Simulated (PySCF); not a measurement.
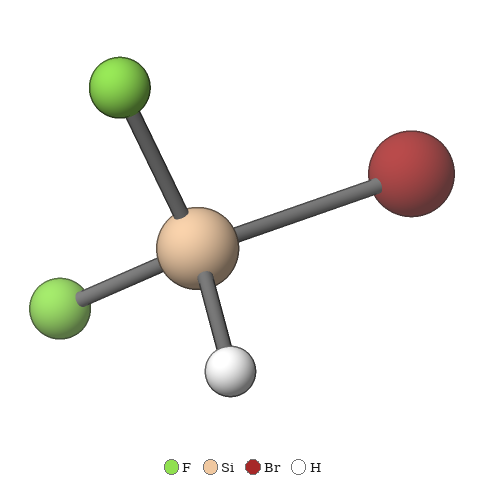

The computed structure is the end point of a GFN2-xTB optimisation. No frequency run is at hand to confirm it as a minimum. Properties computed with PBE0/def2-SVPD, gas phase (PySCF 2.14.0). Excitations: vertical, linear response.

Question: Give the lowest vertical singlet excitation at this level.

Answer: 7.77 eV.

Question: Estimate the brightest of the 8 lowest singlets.

Answer: 8.95 eV.

Question: What is the HOMO energy (Kohn–Sham orbital)?

Answer: −9.35 eV.

Question: What is the mean static polarisability?

Answer: 44.2 bohr³.

The geometry is semi-empirical. Around Br, Si such bond lengths and angles can be off by a tenth of an ångström or more and by several degrees, and values that hang on the shape move with them.

Cost: the TDDFT PBE0/def2-SVPD run behind this (5 atoms in its input) needed 15 s of wall time on one thread of Intel Xeon at 2.5 GHz, with a peak memory of 0.47 GiB. The host was shared with other jobs.
